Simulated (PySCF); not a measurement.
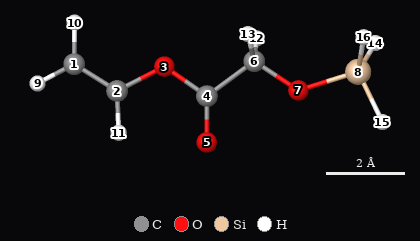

Figure 1. The structure as given in the input (ball-and-stick view, seen at a tilt; atoms are numbered from 1 in the order of the input). Bond lengths as drawn: C–C 1.32 to 1.52 Å, C–H 1.07 to 1.10 Å, C–O 1.20 to 1.38 Å, H–Si 1.45 to 1.47 Å and O–Si 1.62 Å.

C4H8O3Si: NMR shielding calculation

C4H8O3Si, computed with GIAO PBE0/6-311G** NMR shielding, non-relativistic, gas phase (PySCF 2.14.0).

The geometry comes from this level: GFN2-xTB. It belongs to a series of runs on one base structure; here: PBE0/6-311G**; damp 0.2. Figures and captions count atoms from 1; the log counts them from 0 in places.

The input
```
{"job": {"kind": "nmr", "xc": "PBE0", "basis": "6-311G**", "pop": false, "scf": {"damp": 0.2}}, "charge": 0, "multiplicity": 1}
C      3.631797    -1.159316     0.392164
C      2.555257    -0.918392    -0.330845
O      1.402335    -0.430664     0.248835
C      0.335063    -0.203358    -0.544383
O      0.311218    -0.394123    -1.724083
C     -0.811001     0.327422     0.303261
O     -1.919544     0.571515    -0.482512
Si    -3.381322     1.137480    -0.061191
H      4.524022    -1.538812    -0.067714
H      3.647394    -0.984667     1.452991
H      2.488426    -1.077330    -1.399468
H     -1.029055    -0.415397     1.083071
H     -0.466968     1.242474     0.805024
H     -4.016981     0.252476     0.921568
H     -4.011967     1.134926    -1.366746
H     -3.266274     2.464712     0.553856
```

The first line tells a small driver script what to run in PySCF; the rest is the geometry in Å.

Run as:
```bash
OMP_NUM_THREADS=1 python <driver script> task.json out
```

The program's output
```
final grid: 133360 points
cycle   1  E = -671.7219068260  dE =  1.336e+00  |g| = 1.119e+00  |ddm| = 3.223e+00
cycle   2  E = -671.1500480077  dE =  5.719e-01  |g| = 2.075e+00  |ddm| = 2.364e+00
cycle   3  E = -671.9294945914  dE = -7.794e-01  |g| = 3.224e-01  |ddm| = 1.770e+00
cycle   4  E = -671.9465895965  dE = -1.710e-02  |g| = 1.223e-01  |ddm| = 2.542e-01
cycle   5  E = -671.9489947983  dE = -2.405e-03  |g| = 2.285e-02  |ddm| = 7.142e-02
cycle   6  E = -671.9490960111  dE = -1.012e-04  |g| = 7.442e-03  |ddm| = 1.883e-02
cycle   7  E = -671.9491068423  dE = -1.083e-05  |g| = 2.472e-03  |ddm| = 5.652e-03
cycle   8  E = -671.9491082556  dE = -1.413e-06  |g| = 5.330e-04  |ddm| = 2.172e-03
cycle   9  E = -671.9491083136  dE = -5.809e-08  |g| = 2.170e-04  |ddm| = 5.108e-04
cycle  10  E = -671.9491083222  dE = -8.562e-09  |g| = 5.850e-05  |ddm| = 1.748e-04
cycle  11  E = -671.9491083228  dE = -6.189e-10  |g| = 2.257e-05  |ddm| = 5.685e-05
converged SCF energy = -671.9491083228

GIAO shielding tensors (ppm)
atom      isotropic    diamagn.    paramagn.     s11        s22        s33       span
  0 C       90.891     254.018    -163.127    -11.459    113.088    171.043    182.502
  1 C       43.359     250.998    -207.638    -69.330     72.130    127.279    196.610
  2 O       94.697     396.576    -301.879    -62.496    123.996    222.590    285.085
  3 C       20.824     255.736    -234.912    -87.286     68.492     81.267    168.553
  4 O      -92.831     397.698    -490.528   -386.810   -232.642    340.960    727.770
  5 C      125.096     248.757    -123.661    100.606    104.848    169.833     69.226
  6 O      335.876     389.337     -53.461    290.561    347.182    369.886     79.325
  7 Si     386.173     879.365    -493.192    342.063    344.320    472.137    130.074
  8 H       27.283      28.157      -0.874     25.629     26.121     30.097      4.468
  9 H       27.088      31.665      -4.578     24.544     25.588     31.132      6.588
 10 H       24.005      30.197      -6.192     20.583     22.405     29.026      8.443
 11 H       27.693      31.880      -4.186     22.961     27.644     32.474      9.513
 12 H       27.693      31.879      -4.185     22.959     27.644     32.477      9.518
 13 H       26.882      28.857      -1.975     23.851     25.053     31.741      7.890
 14 H       26.771      28.861      -2.090     22.883     25.370     32.061      9.178
 15 H       26.882      28.857      -1.975     23.852     25.055     31.740      7.888
```

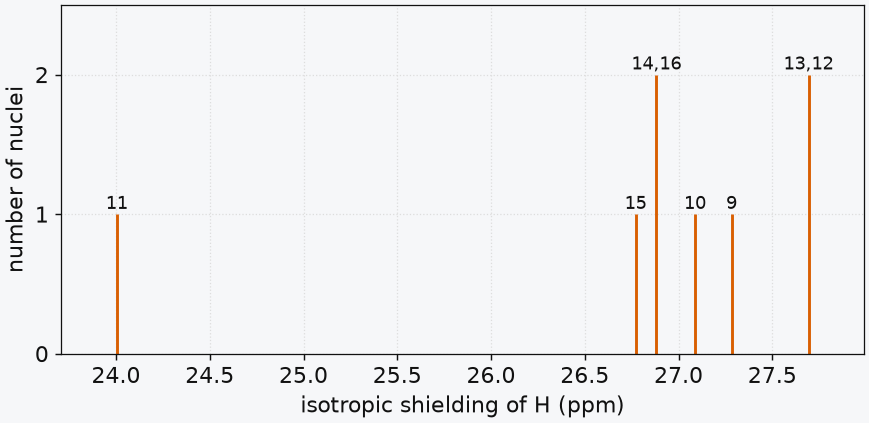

Figure 2. Isotropic shieldings of the hydrogen nuclei in this fixed geometry, labelled by atom number; shielding grows to the right, so chemical shift grows to the left. The least shielded is H11 (24.0 ppm), the most shielded H12 (27.7 ppm).

Key numbers

| quantity | value |
| --- | --- |
| outcome | converged |
| total energy | −671.949108 hartree |
| HOMO | −7.43 eV |
| LUMO | −0.30 eV |
| dipole moment | 2.43 D |
| isotropic shielding, C | 20.8 to 125.1 ppm |
| isotropic shielding, O | −92.8 to 335.9 ppm |
| isotropic shielding, Si | 386.2 ppm |
| isotropic shielding, H | 24.0 to 27.7 ppm |
| hardware | 1 CPU thread, shared host |
| wall time | 81 s |
| peak memory | 0.78 GiB |

Remarks

Settings chosen away from the usual ones: PBE0/6-311G**; damp 0.2.
